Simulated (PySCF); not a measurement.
**AlH₃: geometry relaxation**

- system: AlH₃
- method: PW6B95/jun-cc-pV(D+d)Z, RKS, dispersion D3(0) (PySCF 2.14.0)

The atoms were displaced at random from an optimised geometry. Figures and captions count atoms from 1; the log counts them from 0 in places.

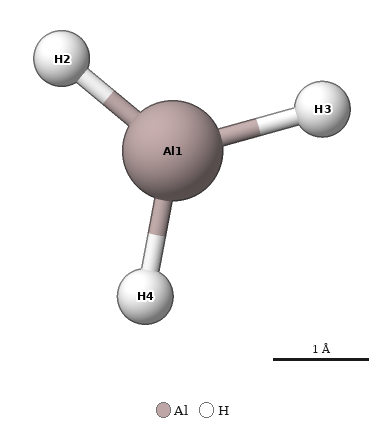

The structure as given in the input (ball-and-stick view, seen on its broad side; atoms are numbered from 1 in the order of the input). Sticks mark near contacts. Bond lengths as drawn: Al–H 1.52 to 1.64 Å.

## Input (input.py)
```python
from pyscf import gto, dft
from pyscf.geomopt.geometric_solver import kernel as optimise

system = gto.M(
    atom='''
Al  -0.048005   0.088034   0.007537
H    0.664867   0.691352   1.207906
H   -1.405871  -0.822083   0.096387
H    0.672451   0.103164  -1.381457
''',
    basis='jun-cc-pv(d+d)z',
    charge=0,
    spin=0,
    verbose=3,
    max_memory=1860,
)

mf = dft.RKS(system, xc='pw6b95')
mf.disp = 'd3zero'
converged, mol_eq = optimise(mf, maxsteps=100, convergence_set='GAU_TIGHT')
print('converged:', converged)
print(mol_eq.tostring())

mf.reset(mol_eq)
system = mol_eq
mf.kernel()
e_tot = mf.e_tot
print('E(%s) = %.9f' % ('PW6B95', e_tot))
```

Launch command:
```bash
OMP_NUM_THREADS=1 python input.py
```

## What the program printed
```
#|     Arguments passed to driver run_optimizer():      |#
convergence_set           GAU_TIGHT
customengine              <pyscf.geomopt.geometric_solver.PySCFEngine object>
maxiter                   100
----------------------------------------------------------
Custom engine selected.
Bonds will be generated from interatomic distances less than 1.20 times sum of covalent radii
12 internal coordinates being used (instead of 12 Cartesians)
Internal coordinate system (atoms numbered from 1):
Distance 1-2
Distance 1-3
Distance 1-4
Angle 2-1-4
Angle 3-1-4
Out-of-Plane 1-2-3-4
Translation-X 1-4
Translation-Y 1-4
Translation-Z 1-4
Rotation-A 1-4
Rotation-B 1-4
Rotation-C 1-4
<class 'geometric.internal.Distance'> : 3
<class 'geometric.internal.Angle'> : 2
<class 'geometric.internal.OutOfPlane'> : 1
<class 'geometric.internal.TranslationX'> : 1
<class 'geometric.internal.TranslationY'> : 1
<class 'geometric.internal.TranslationZ'> : 1
<class 'geometric.internal.RotationA'> : 1
<class 'geometric.internal.RotationB'> : 1
<class 'geometric.internal.RotationC'> : 1
> ===== Optimization Info: ====
> Job type: Energy minimization
> Maximum number of optimization cycles: 100
> Initial / maximum trust radius (Angstrom): 0.100 / 0.300
> Convergence Criteria:
> Will converge when all 5 criteria are reached:
>  |Delta-E| < 1.00e-06
>  RMS-Grad  < 1.00e-05
>  Max-Grad  < 1.50e-05
>  RMS-Disp  < 4.00e-05
>  Max-Disp  < 6.00e-05
> === End Optimization Info ===

Geometry optimization cycle 1
Cartesian coordinates (Angstrom)
 Atom        New coordinates             dX        dY        dZ
  Al  -0.048005   0.088034   0.007537    0.000000  0.000000  0.000000
   H   0.664867   0.691352   1.207906    0.000000  0.000000  0.000000
   H  -1.405871  -0.822083   0.096387    0.000000  0.000000  0.000000
   H   0.672451   0.103164  -1.381457    0.000000 -0.000000  0.000000

WARN: Mole.unit (angstrom) is changed to Bohr

converged SCF energy = -244.421678828052
--------------- RKS_Scanner gradients ---------------
         x                y                z
0 Al     0.0149689601     0.0213291760     0.0117378018
1 H    -0.0046696387    -0.0085160165    -0.0146260623
2 H    -0.0088892063    -0.0098890278    -0.0018768015
3 H    -0.0014120282    -0.0029215630     0.0047833838
----------------------------------------------
cycle 1: E = -244.421678828  dE = -244.422  norm(grad) = 0.0365892
Step    0 : Gradient = 1.829e-02/2.858e-02 (rms/max) Energy = -244.4216788281
Hessian Eigenvalues: 4.50000e-02 5.00000e-02 5.00000e-02 ... 1.59769e-01 1.60000e-01 1.60000e-01

Geometry optimization cycle 2
Cartesian coordinates (Angstrom)
 Atom        New coordinates             dX        dY        dZ
  Al   0.013982  -0.039579  -0.002786    0.061987 -0.127613 -0.010323
   H   0.603299   0.719724   1.247849   -0.061568  0.028372  0.039943
   H  -1.390612  -0.753308   0.124072    0.015259  0.068775  0.027685
   H   0.656854   0.133522  -1.439538   -0.015597  0.030358 -0.058081
converged SCF energy = -244.42365278136
--------------- RKS_Scanner gradients ---------------
         x                y                z
0 Al     0.0056583437    -0.0066455231     0.0030291515
1 H    -0.0025670187     0.0017374079    -0.0010505270
2 H    -0.0011090545     0.0027735627    -0.0006794025
3 H    -0.0019818803     0.0021326696    -0.0013042157
----------------------------------------------
cycle 2: E = -244.423652781  dE = -0.00197395  norm(grad) = 0.0107531
Step    1 : Displace = 9.578e-02/1.422e-01 (rms/max) Trust = 1.000e-01 (=) Grad = 5.377e-03/9.239e-03 (rms/max) E (change) = -244.4236527814 (-1.974e-03) Quality = 0.596
Hessian Eigenvalues: 5.00000e-02 5.00000e-02 5.00000e-02 ... 1.47494e-01 1.59979e-01 1.68271e-01

Geometry optimization cycle 3
Cartesian coordinates (Angstrom)
 Atom        New coordinates             dX        dY        dZ
  Al  -0.043978   0.039024  -0.019974   -0.057959  0.078603 -0.017188
   H   0.631207   0.696974   1.259196    0.027907 -0.022750  0.011347
   H  -1.375957  -0.782257   0.123548    0.014655 -0.028948 -0.000524
   H   0.672254   0.106650  -1.433171    0.015401 -0.026872  0.006367
converged SCF energy = -244.424311630237
--------------- RKS_Scanner gradients ---------------
         x                y                z
0 Al    -0.0048536073     0.0012454042    -0.0005158167
1 H     0.0013533533    -0.0001998858     0.0019948764
2 H     0.0028288401     0.0002452051    -0.0004426331
3 H     0.0006691962    -0.0012926724    -0.0010363651
----------------------------------------------
cycle 3: E = -244.42431163  dE = -0.000658849  norm(grad) = 0.00653276
Step    2 : Displace = 5.767e-02/9.916e-02 (rms/max) Trust = 1.000e-01 (=) Grad = 3.266e-03/5.037e-03 (rms/max) E (change) = -244.4243116302 (-6.588e-04) Quality = 0.544
Hessian Eigenvalues: 5.00000e-02 5.00000e-02 5.00000e-02 ... 1.47637e-01 1.59422e-01 1.71072e-01

Geometry optimization cycle 4
Cartesian coordinates (Angstrom)
 Atom        New coordinates             dX        dY        dZ
  Al  -0.029100   0.018227  -0.012242    0.014878 -0.020797  0.007732
   H   0.631300   0.705933   1.247997    0.000094  0.008959 -0.011199
   H  -1.389563  -0.781030   0.120618   -0.013607  0.001227 -0.002930
   H   0.670949   0.117333  -1.426706   -0.001305  0.010683  0.006465
converged SCF energy = -244.424480349888
--------------- RKS_Scanner gradients ---------------
         x                y                z
0 Al     0.0004916020     0.0007537677     0.0009235554
1 H     0.0002086809    -0.0000068659    -0.0002300003
2 H    -0.0004770992    -0.0005003416    -0.0005626734
3 H    -0.0002257621    -0.0002495236    -0.0001321317
----------------------------------------------
cycle 4: E = -244.42448035  dE = -0.00016872  norm(grad) = 0.00163846
Step    3 : Displace = 1.783e-02/2.672e-02 (rms/max) Trust = 1.000e-01 (=) Grad = 8.192e-04/1.289e-03 (rms/max) E (change) = -244.4244803499 (-1.687e-04) Quality = 0.965
Hessian Eigenvalues: 4.99999e-02 5.00000e-02 5.00000e-02 ... 1.47840e-01 1.56063e-01 1.75564e-01

Geometry optimization cycle 5
Cartesian coordinates (Angstrom)
 Atom        New coordinates             dX        dY        dZ
  Al  -0.026784   0.015348  -0.017407    0.002316 -0.002879 -0.005165
   H   0.623553   0.702315   1.248713   -0.007748 -0.003618  0.000716
   H  -1.387426  -0.776825   0.129123    0.002137  0.004205  0.008506
   H   0.674355   0.119754  -1.430708    0.003406  0.002421 -0.004002
converged SCF energy = -244.424494160141
--------------- RKS_Scanner gradients ---------------
         x                y                z
0 Al     0.0004044623     0.0001172031     0.0001239322
1 H    -0.0002176009    -0.0000807394     0.0000003371
2 H    -0.0000430968     0.0000249737    -0.0000069518
3 H    -0.0001461768    -0.0000645293    -0.0001188440
----------------------------------------------
cycle 5: E = -244.42449416  dE = -1.38103e-05  norm(grad) = 0.000537345
Step    4 : Displace = 7.777e-03/9.851e-03 (rms/max) Trust = 1.414e-01 (+) Grad = 2.687e-04/4.390e-04 (rms/max) E (change) = -244.4244941601 (-1.381e-05) Quality = 0.899
Hessian Eigenvalues: 4.99982e-02 5.00000e-02 5.00000e-02 ... 1.41126e-01 1.49371e-01 2.22310e-01

Geometry optimization cycle 6
Cartesian coordinates (Angstrom)
 Atom        New coordinates             dX        dY        dZ
  Al  -0.028143   0.015578  -0.017278   -0.001359  0.000230  0.000129
   H   0.625025   0.702666   1.247911    0.001472  0.000351 -0.000803
   H  -1.387984  -0.777552   0.128664   -0.000558 -0.000727 -0.000460
   H   0.674897   0.120023  -1.429517    0.000542  0.000269  0.001191
converged SCF energy = -244.424495570985
--------------- RKS_Scanner gradients ---------------
         x                y                z
0 Al     0.0001302258     0.0000633038     0.0000483756
1 H    -0.0000640686    -0.0000221638     0.0000371397
2 H     0.0000191898     0.0000116244    -0.0000407849
3 H    -0.0000877726    -0.0000557905    -0.0000460867
----------------------------------------------
cycle 6: E = -244.424495571  dE = -1.41084e-06  norm(grad) = 0.000210687
Step    5 : Displace = 1.385e-03/1.668e-03 (rms/max) Trust = 2.000e-01 (+) Grad = 1.053e-04/1.527e-04 (rms/max) E (change) = -244.4244955710 (-1.411e-06) Quality = 1.376
Hessian Eigenvalues: 4.99441e-02 5.00000e-02 5.00000e-02 ... 1.40450e-01 1.50544e-01 2.14591e-01

Geometry optimization cycle 7
Cartesian coordinates (Angstrom)
 Atom        New coordinates             dX        dY        dZ
  Al  -0.028982   0.015389  -0.017468   -0.000839 -0.000189 -0.000189
   H   0.625738   0.702759   1.246926    0.000713  0.000093 -0.000985
   H  -1.388688  -0.777954   0.129116   -0.000705 -0.000402  0.000452
   H   0.675913   0.120752  -1.428691    0.001016  0.000729  0.000825
converged SCF energy = -244.42449600994
--------------- RKS_Scanner gradients ---------------
         x                y                z
0 Al     0.0000034364     0.0000169512    -0.0000084535
1 H     0.0000070418     0.0000017000     0.0000160772
2 H     0.0000005941    -0.0000077599    -0.0000123133
3 H    -0.0000135427    -0.0000139081     0.0000034232
----------------------------------------------
cycle 7: E = -244.42449601  dE = -4.38955e-07  norm(grad) = 3.58094e-05
Step    6 : Displace = 1.156e-03/1.432e-03 (rms/max) Trust = 2.828e-01 (+) Grad = 1.790e-05/1.971e-05 (rms/max) E (change) = -244.4244960099 (-4.390e-07) Quality = 1.108
Hessian Eigenvalues: 4.96539e-02 5.00000e-02 5.00000e-02 ... 1.40374e-01 1.49348e-01 2.22293e-01

Geometry optimization cycle 8
Cartesian coordinates (Angstrom)
 Atom        New coordinates             dX        dY        dZ
  Al  -0.028982   0.015282  -0.017501   -0.000000 -0.000107 -0.000034
   H   0.625726   0.702776   1.246778   -0.000012  0.000017 -0.000149
   H  -1.388736  -0.777899   0.129314   -0.000048  0.000055  0.000199
   H   0.676098   0.120940  -1.428643    0.000185  0.000188  0.000049
converged SCF energy = -244.424496023408
--------------- RKS_Scanner gradients ---------------
         x                y                z
0 Al    -0.0000038627    -0.0000008692    -0.0000028746
1 H     0.0000020027     0.0000004186     0.0000025150
2 H     0.0000008778    -0.0000004746    -0.0000025717
3 H    -0.0000014845    -0.0000020903     0.0000016567
----------------------------------------------
cycle 8: E = -244.424496023  dE = -1.34683e-08  norm(grad) = 7.16786e-06
Step    7 : Displace = 1.873e-04/2.251e-04 (rms/max) Trust = 3.000e-01 (+) Grad = 3.584e-06/4.893e-06 (rms/max) E (change) = -244.4244960234 (-1.347e-08) Quality = 1.206
Hessian Eigenvalues: 4.56385e-02 5.00000e-02 5.00000e-02 ... 1.40173e-01 1.46521e-01 2.09900e-01

Geometry optimization cycle 9
Cartesian coordinates (Angstrom)
 Atom        New coordinates             dX        dY        dZ
  Al  -0.028943   0.015303  -0.017495    0.000040  0.000021  0.000006
   H   0.625742   0.702811   1.246771    0.000015  0.000035 -0.000007
   H  -1.388707  -0.777862   0.129380    0.000029  0.000036  0.000065
   H   0.676136   0.120996  -1.428644    0.000038  0.000056 -0.000001
converged SCF energy = -244.424496023836
--------------- RKS_Scanner gradients ---------------
         x                y                z
0 Al    -0.0000014478    -0.0000013748    -0.0000006333
1 H    -0.0000004731    -0.0000008621    -0.0000001246
2 H    -0.0000007977    -0.0000001798    -0.0000004500
3 H     0.0000002513    -0.0000006002    -0.0000000695
----------------------------------------------
cycle 9: E = -244.424496024  dE = -4.27917e-10  norm(grad) = 2.58249e-06
```

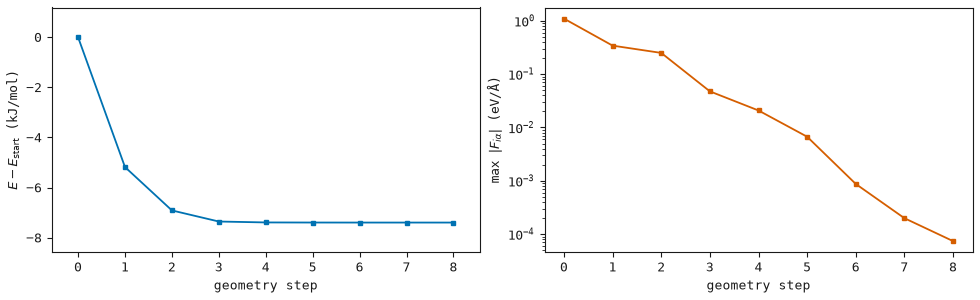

Progress of the relaxation, step by step (steps are counted from 0).

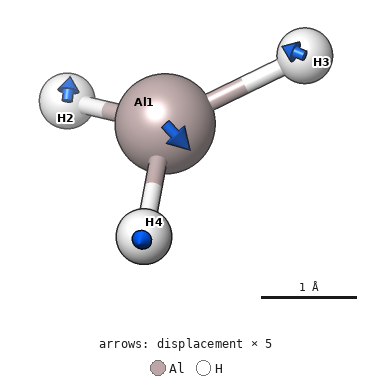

The starting structure with the displacements as blue arrows, magnified 5 times (ball-and-stick view, seen at a tilt). The two geometries are laid on each other by the best rigid fit. The atom that moves furthest after the best rigid fit is Al1 (0.079 Å). By element the largest moves are Al 0.079 Å, H 0.058 Å. Distances before and after: Al1–H2 1.521 → 1.581 Å, Al1–H3 1.637 → 1.581 Å, Al1–H4 1.565 → 1.581 Å. Among the angles that change: H2–Al1–H3 124.5° → 120.0°, H3–Al1–H4 115.8° → 120.0°. Over 8 geometry steps the energy falls by 7.40 kJ/mol. The largest force component goes from 1.1 to under 0.0001 eV/Å. (Atoms are counted from 1 in the order of the input.)

```
Step    8 : Displace = 2.939e-05/3.577e-05 (rms/max) Trust = 3.000e-01 (=) Grad = 1.291e-06/2.095e-06 (rms/max) E (change) = -244.4244960238 (-4.279e-10) Quality = 0.911
Hessian Eigenvalues: 4.56385e-02 5.00000e-02 5.00000e-02 ... 1.40173e-01 1.46521e-01 2.09900e-01
Converged! =D

converged: True
Al         -0.02894265        0.01530341       -0.01749543
H           0.62574161        0.70281109        1.24677082
H          -1.38870725       -0.77786226        0.12937965
H           0.67613581        0.12099589       -1.42864407
converged SCF energy = -244.424496023836
E(PW6B95) = -244.424496024
```

## Trajectory as extended XYZ (Å, eV, eV/Å), 9 frames, from step=0 to step=8
```
4
Properties=species:S:1:pos:R:3:forces:R:3 step=0 energy=-6651.05271
Al   -0.0480    0.0880    0.0075   -0.7697  -1.0968  -0.6036
H     0.6649    0.6914    1.2079    0.2401   0.4379   0.7521
H    -1.4059   -0.8221    0.0964    0.4571   0.5085   0.0965
H     0.6725    0.1032   -1.3815    0.0726   0.1502  -0.2460
4
Properties=species:S:1:pos:R:3:forces:R:3 step=1 energy=-6651.10642
Al    0.0140   -0.0396   -0.0028   -0.2910   0.3417  -0.1558
H     0.6033    0.7197    1.2478    0.1320  -0.0893   0.0540
H    -1.3906   -0.7533    0.1241    0.0570  -0.1426   0.0349
H     0.6569    0.1335   -1.4395    0.1019  -0.1097   0.0671
4
Properties=species:S:1:pos:R:3:forces:R:3 step=2 energy=-6651.12435
Al   -0.0440    0.0390   -0.0200    0.2496  -0.0640   0.0265
H     0.6312    0.6970    1.2592   -0.0696   0.0103  -0.1026
H    -1.3760   -0.7823    0.1235   -0.1455  -0.0126   0.0228
H     0.6723    0.1066   -1.4332   -0.0344   0.0665   0.0533
4
Properties=species:S:1:pos:R:3:forces:R:3 step=3 energy=-6651.12894
Al   -0.0291    0.0182   -0.0122   -0.0253  -0.0388  -0.0475
H     0.6313    0.7059    1.2480   -0.0107   0.0004   0.0118
H    -1.3896   -0.7810    0.1206    0.0245   0.0257   0.0289
H     0.6709    0.1173   -1.4267    0.0116   0.0128   0.0068
4
Properties=species:S:1:pos:R:3:forces:R:3 step=4 energy=-6651.12932
Al   -0.0268    0.0153   -0.0174   -0.0208  -0.0060  -0.0064
H     0.6236    0.7023    1.2487    0.0112   0.0042   0.0000
H    -1.3874   -0.7768    0.1291    0.0022  -0.0013   0.0004
H     0.6744    0.1198   -1.4307    0.0075   0.0033   0.0061
4
Properties=species:S:1:pos:R:3:forces:R:3 step=5 energy=-6651.12936
Al   -0.0281    0.0156   -0.0173   -0.0067  -0.0033  -0.0025
H     0.6250    0.7027    1.2479    0.0033   0.0011  -0.0019
H    -1.3880   -0.7776    0.1287   -0.0010  -0.0006   0.0021
H     0.6749    0.1200   -1.4295    0.0045   0.0029   0.0024
4
Properties=species:S:1:pos:R:3:forces:R:3 step=6 energy=-6651.12937
Al   -0.0290    0.0154   -0.0175   -0.0002  -0.0009   0.0004
H     0.6257    0.7028    1.2469   -0.0004  -0.0001  -0.0008
H    -1.3887   -0.7780    0.1291    0.0000   0.0004   0.0006
H     0.6759    0.1208   -1.4287    0.0007   0.0007  -0.0002
4
Properties=species:S:1:pos:R:3:forces:R:3 step=7 energy=-6651.12937
Al   -0.0290    0.0153   -0.0175    0.0002   0.0000   0.0001
H     0.6257    0.7028    1.2468   -0.0001   0.0000  -0.0001
H    -1.3887   -0.7779    0.1293    0.0000   0.0000   0.0001
H     0.6761    0.1209   -1.4286    0.0001   0.0001  -0.0001
4
Properties=species:S:1:pos:R:3:forces:R:3 step=8 energy=-6651.12937
Al   -0.0289    0.0153   -0.0175    0.0001   0.0001   0.0000
H     0.6257    0.7028    1.2468    0.0000   0.0000   0.0000
H    -1.3887   -0.7779    0.1294    0.0000   0.0000   0.0000
H     0.6761    0.1210   -1.4286    0.0000   0.0000   0.0000
```

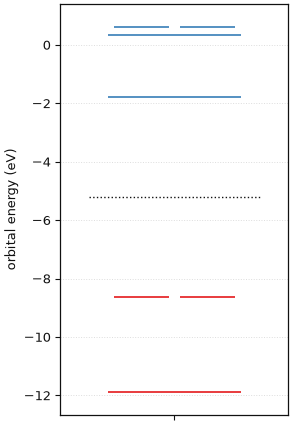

Orbital energies near the frontier; the dotted line parts filled from empty levels, and levels within 0.02 eV of each other stand side by side. Highest filled −8.62 eV, lowest empty −1.79 eV, 6.83 eV apart.

## Results in brief

```tsv
quantity	value
outcome	converged
total energy	−244.424496 hartree
dispersion energy	−0.000171 hartree
basis functions	42
HOMO	−8.62 eV
LUMO	−1.79 eV
dipole moment	0.00 D
hardware	1 thread of Intel Xeon @ 2.50GHz (Skylake/Cascade Lake), 189 GiB of memory available, shared host
wall time	64 s
peak memory	0.39 GiB
```
